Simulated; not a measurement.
# Formation energy of H_i in BN

An H interstitial, placed behind an N atom, on its antibonding side (H_i) in BN (F4̄3m), in a supercell of 128 atoms, by r²SCAN. Formation energies are given with chemical potentials of the pure elements. The solid line is the lowest formation energy, dotted lines continue each charge state, and the slope is the charge.

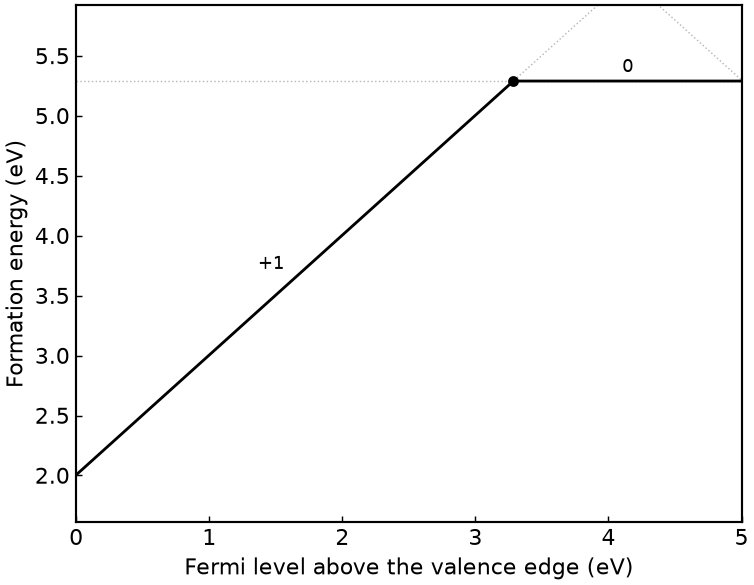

As the Fermi level rises through the gap, the lowest state goes +1 → 0. The transition level is ε(+1/0) = 3.29 eV above the valence edge. ε(0/−1) lies less than 0.2 eV outside the gap, too little to rule it out inside.

| charge state | formation energy at the valence edge (eV) | at the conduction edge (eV) |
| --- | --- | --- |
| +1 | 2.00 | 7.01 |
| 0 | 5.29 | 5.29 |
| −1 | 10.30 | 5.30 |

Charge states from +1 to −1 were run. Only this site was run; in some charge states another one may be lower. Charged states carry corrections for the periodic images and the potential's zero, of up to 0.35 eV. The gap is 5.00 eV in r²SCAN, as a rule still less than the measured one. The chemical potential of H is that of the pure element; where a compound with the host's elements holds it more firmly, the true limit is lower, which raises all these energies alike and leaves the levels alone.

Values given without a source come from calculations.

Wall times in the study that this comes from, which may hold more runs than are used here, on shared hosts:

| run | level | formula | atoms | charge | k-mesh | cutoff | hardware | runs | wall time |
| --- | --- | --- | --- | --- | --- | --- | --- | --- | --- |
| SCF | r2SCAN | BN | 2 | 0 | 13×13×13 | 500 eV | 10 threads of AMD EPYC 7R13 (Zen 3) | 1 | 0.38 s |
| SCF | r2SCAN | BN | 128 | 0 | 1×1×1 | 500 eV | 1 × NVIDIA H100 80GB HBM3 with 10 threads of AMD EPYC 7R13 (Zen 3) | 1 | 2 s |
| relaxation of atoms | r2SCAN | B64HN64 | 129 | -1 | 1×1×1 | 500 eV | 1 × NVIDIA H100 80GB HBM3 with 10 threads of AMD EPYC 7R13 (Zen 3) | 1 | 16 s |
| relaxation of atoms | r2SCAN, spin-polarised | B64HN64 | 129 | 0 | 1×1×1 | 500 eV | 1 × NVIDIA H100 80GB HBM3 with 10 threads of AMD EPYC 7R13 (Zen 3) | 1 | 19 s |
| relaxation of atoms | r2SCAN | B64HN64 | 129 | +1 | 1×1×1 | 500 eV | 1 × NVIDIA H100 80GB HBM3 with 10 threads of AMD EPYC 7R13 (Zen 3) | 1 | 13 s |
| SCF | r2SCAN | BN | 2 in the unit cell | 0 | 1×1×1 | 500 eV | 10 threads of AMD EPYC 7R13 (Zen 3) | 1 | 7 s |
| SCF and bands | r2SCAN | BN | 2 | 0 | 13×13×13 | 500 eV | 10 threads of AMD EPYC 7R13 (Zen 3) | 2 | 0.75 to 0.79 s each |
| SCF, from a saved state | r2SCAN | B64HN64 | 129 | -1 | 2×2×2 | 500 eV | 1 × NVIDIA H100 80GB HBM3 with 10 threads of AMD EPYC 7R13 (Zen 3) | 1 | 6.5 s |
| SCF, from a saved state | r2SCAN, spin-polarised | B64HN64 | 129 | 0 | 2×2×2 | 500 eV | 1 × NVIDIA H100 80GB HBM3 with 10 threads of AMD EPYC 7R13 (Zen 3) | 2 | 4.8 to 5.3 s each |
| SCF and fields at the nuclei, from a saved state | r2SCAN, spin-polarised | B64HN64 | 129 | 0 | 2×2×2 | 500 eV | 1 × NVIDIA H100 80GB HBM3 with 10 threads of AMD EPYC 7R13 (Zen 3) | 1 | 11 s |
| SCF, from a saved state | r2SCAN | B64HN64 | 129 | +1 | 2×2×2 | 500 eV | 1 × NVIDIA H100 80GB HBM3 with 10 threads of AMD EPYC 7R13 (Zen 3) | 1 | 5.2 s |
| SCF | r2SCAN | BN | 128 | 0 | 2×2×2 | 500 eV | 1 × NVIDIA H100 80GB HBM3 with 10 threads of AMD EPYC 7R13 (Zen 3) | 1 | 3.3 s |
| place-levels (post-processing) | r2SCAN | B64HN64 | 129 | 0 | – | – | 10 threads of AMD EPYC 7R13 (Zen 3) | 1 | 0.56 s |

Each time is that of one step. Some steps read the files of earlier runs, which need not all be listed here.
